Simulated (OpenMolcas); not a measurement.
# One shape, several levels: triplet HOF

Wanted: a comparison of 6 runs (UHF/aug-cc-pVTZ, U-r2SCAN/aug-cc-pVTZ, UB3LYP/aug-cc-pVTZ, UPBE/aug-cc-pVTZ, USVWN5/aug-cc-pVTZ, UTPSS/aug-cc-pVTZ) of triplet HOF. 

Program for the calculation: OpenMolcas 26.06.

## Step 1: The structure to begin with

The species is HOF (3 atoms), meant as a triplet with charge 0. SMILES of the parent species: `OF`. The shape is that of a PBE0-D4/def2-TZVP optimisation. That shape belongs to the parent species and isn't relaxed for this state.

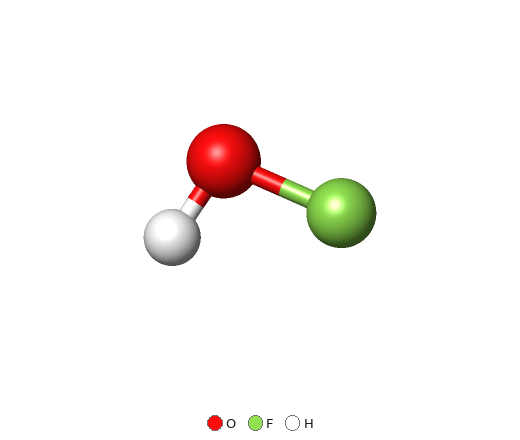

The structure, seen from a chosen angle (oxygen red, fluorine green, hydrogen white).

## Step 2: The energy at UHF/aug-cc-pVTZ (run 1)

The input, run.input:

```
&GATEWAY
  BasLib=$CurrDir
  Coord
  3
  bohr
  O      0.81369717    -0.39748499     0.40880445
  F     -0.41934912     1.91735392    -0.02074919
  H     -0.39436694    -1.51986893    -0.38805526
  Basis=aug-cc-pVTZ
  Group=NoSym

&SEWARD

&SCF
  UHF
  Spin=3
  Thresholds=1e-10 1e-07 1e-07 1e-05
  PrOrbitals=1 1
```

The basis set aug-cc-pVTZ is read from a file made from the Basis Set Exchange's data (not shown).

Launch:

```console
export MOLCAS_MEM=1860
pymolcas run.input > run.log
```

The log of the run:

```text
--- Start Module: gateway ---
[...]
--- Stop Module: gateway /rc=_RC_ALL_IS_WELL_ ---
--- Start Module: seward ---
[...]
      Basis functions          115
--- Stop Module: seward /rc=_RC_ALL_IS_WELL_ ---
[...]
--- Start Module: scf ---
[...]
       Convergence after  24 Iterations
[...]
::    Total SCF energy                               -174.6931779208
[...]
      Total spin, S                                     1.0091616562
[...]
      Total electronic charge=   18.000000
      Total            charge=   -0.000000
[...]
      Dipole Moment (debye):
      Origin of the operator (angstrom)=    0.0684    0.4195    0.0846
                   X= -3.7632E-01               Y= -2.7187E+00               Z= -5.1098E-01           Total=  2.7918E+00
      Quadrupole Moment (debye*angstrom):
[...]
--- Stop Module: scf /rc=_RC_ALL_IS_WELL_ ---
[...]
```

Wall time 21 s (1 thread of Arm Neoverse V2, shared host); peak memory 0.7 GiB.

## Step 3: The energy at U-r2SCAN/aug-cc-pVTZ (run 2)

The input, test.inp:

```
* FHO Kohn-Sham DFT

&GATEWAY
 BasLib=$CurrDir
 Coord
 3
 angstrom
 O        0.430590      -0.210340       0.216330
 F       -0.221910       1.014620      -0.010980
 H       -0.208690      -0.804280      -0.205350
 Basis=aug-cc-pVTZ
 Group=NoSym

&SEWARD
 GridInput
 Grid=UltraFine
 End of Grid

&SCF
 UHF
 Spin=3
 KSDFT=2
 1.0 MGGA_X_R2SCAN
 1.0 MGGA_C_R2SCAN
 Thresholds=1e-10 1e-07 1e-07 1e-05
 PrOrbitals=1 1
```

The basis set aug-cc-pVTZ is read from a file made from the Basis Set Exchange's data (not shown).

Launch:

```console
export MOLCAS_MEM=1860
pymolcas test.inp > test.log
```

The log of the run:

```text
--- Start Module: gateway ---
[...]
--- Stop Module: gateway /rc=_RC_ALL_IS_WELL_ ---
--- Start Module: seward ---
[...]
      Basis functions          115
--- Stop Module: seward /rc=_RC_ALL_IS_WELL_ ---
[...]
--- Start Module: scf ---
[...]
       Convergence after  20 Iterations
[...]
::    Total KS-DFT energy                            -175.4017417198
[...]
      Total spin, S                                     1.0032839177
[...]
      Total electronic charge=   18.000000
      Total            charge=   -0.000000
[...]
      Dipole Moment (debye):
      Origin of the operator (angstrom)=    0.0684    0.4195    0.0846
                   X= -6.5968E-01               Y= -1.7842E+00               Z= -5.6504E-01           Total=  1.9844E+00
      Quadrupole Moment (debye*angstrom):
[...]
--- Stop Module: scf /rc=_RC_ALL_IS_WELL_ ---
[...]
```

Wall time 71 s (1 thread of Arm Neoverse V2, shared host); peak memory 0.7 GiB.

Run 3 isn't shown in full; the table further down has it.

## Step 4: The energy at UPBE/aug-cc-pVTZ (run 4)

The input, test.inp:

```
* FHO Kohn-Sham DFT
&GATEWAY
BasLib
$CurrDir
Coord
3
bohr
O      0.81369717    -0.39748499     0.40880445
F     -0.41934912     1.91735392    -0.02074919
H     -0.39436694    -1.51986893    -0.38805526
Basis
aug-cc-pVTZ
Group
NoSym
&SEWARD
GridInput
Grid=UltraFine
End of Grid
&SCF
UHF
Spin
3
KSDFT
PBE
Thresholds
1e-10 1e-07 1e-07 1e-05
PrOrbitals
1
```

The basis set aug-cc-pVTZ is read from a file made from the Basis Set Exchange's data (not shown).

Launch:

```console
export MOLCAS_MEM=1860
pymolcas test.inp > test.log
```

The log of the run:

```text
--- Start Module: gateway ---
[...]
--- Stop Module: gateway /rc=_RC_ALL_IS_WELL_ ---
--- Start Module: seward ---
[...]
      Basis functions          115
--- Stop Module: seward /rc=_RC_ALL_IS_WELL_ ---
[...]
--- Start Module: scf ---
[...]
       Convergence after  22 Iterations
[...]
::    Total KS-DFT energy                            -175.3124387121
[...]
      Total spin, S                                     1.0015847789
[...]
      Total electronic charge=   18.000000
      Total            charge=   -0.000000
[...]
      Dipole Moment (debye):
      Origin of the operator (angstrom)=    0.0684    0.4195    0.0846
                   X= -7.0241E-01               Y= -1.5769E+00               Z= -5.6583E-01           Total=  1.8166E+00
      Quadrupole Moment (debye*angstrom):
[...]
--- Stop Module: scf /rc=_RC_ALL_IS_WELL_ ---
[...]
```

Run time: 52 s. Hardware: 1 thread of Arm Neoverse V2, shared host; peak memory 0.7 GiB.

Run 5 isn't shown in full; the table further down has it.

## Step 5: A single-point energy at UTPSS/aug-cc-pVTZ (run 6)

The input, test.input:

```
>>> EXPORT MOLCAS_PRINT=2
&GATEWAY
BasLib=$CurrDir
BasisSet
O.aug-cc-pVTZ....
O1 0.430590 -0.210340 0.216330 angstrom
End of Basis
BasisSet
F.aug-cc-pVTZ....
F2 -0.221910 1.014620 -0.010980 angstrom
End of Basis
BasisSet
H.aug-cc-pVTZ....
H3 -0.208690 -0.804280 -0.205350 angstrom
End of Basis
&SEWARD
GridInput
Grid=UltraFine
End of Grid
&SCF
UHF
Spin=3
KSDFT=2
1.0 MGGA_X_TPSS
1.0 MGGA_C_TPSS
Thresholds=1e-10 1e-07 1e-07 1e-05
PrOrbitals=0
```

The basis set aug-cc-pVTZ is read from a file made from the Basis Set Exchange's data (not shown).

Launch:

```console
export MOLCAS_MEM=1860
pymolcas test.input > test.log
```

The log of the run:

```text
--- Start Module: gateway ---
[...]
--- Stop Module: gateway /rc=_RC_ALL_IS_WELL_ ---
--- Start Module: seward ---
[...]
      Basis functions          115
--- Stop Module: seward /rc=_RC_ALL_IS_WELL_ ---
[...]
--- Start Module: scf ---
[...]
       Convergence after  19 Iterations
[...]
::    Total KS-DFT energy                            -175.4950625649
[...]
      Total spin, S                                     1.0019832515
[...]
      Total electronic charge=   18.000000
      Total            charge=   -0.000000
[...]
      Dipole Moment (debye):
      Origin of the operator (angstrom)=    0.0684    0.4195    0.0846
                   X= -6.7936E-01               Y= -1.6789E+00               Z= -5.6432E-01           Total=  1.8970E+00
      Quadrupole Moment (debye*angstrom):
[...]
--- Stop Module: scf /rc=_RC_ALL_IS_WELL_ ---
[...]
```

Wall time 68 s (1 thread of Arm Neoverse V2, shared host); peak memory 0.7 GiB.

## Step 6: Overview of the runs

```
run                 level  integration grid  energy (Eh)  dipole moment (D)  HOMO energy (eV)   ⟨S²⟩  wall time
  1       UHF/aug-cc-pVTZ                 –  -174.693178               2.79            -11.39  2.028       21 s
  2  U-r2SCAN/aug-cc-pVTZ         UltraFine  -175.401742               1.98             -3.96  2.010       71 s
  3    UB3LYP/aug-cc-pVTZ         UltraFine  -175.476188               2.03             -5.23  2.009       47 s
  4      UPBE/aug-cc-pVTZ         UltraFine  -175.312439               1.82             -3.52  2.005       52 s
  5    USVWN5/aug-cc-pVTZ         UltraFine  -174.307293               1.86             -3.59  2.005       34 s
  6     UTPSS/aug-cc-pVTZ         UltraFine  -175.495063               1.90             -3.59  2.006       68 s
```

## Step 7: What came out

| quantity | value |
| --- | --- |
| run 6: total energy | -175.49506 Eh |
| run 6: dipole moment | 1.90 D |
| run 6: HOMO energy (highest over α and β) | -3.59 eV |
| run 6: ⟨S²⟩ | 2.006 |

**Reading.** The dipole moment (its size) runs from 1.82 D (UPBE/aug-cc-pVTZ) to 2.79 D (UHF/aug-cc-pVTZ). Totals of different functionals can't be ranked against each other. All runs together took 4.9 min, the longest 71 s.
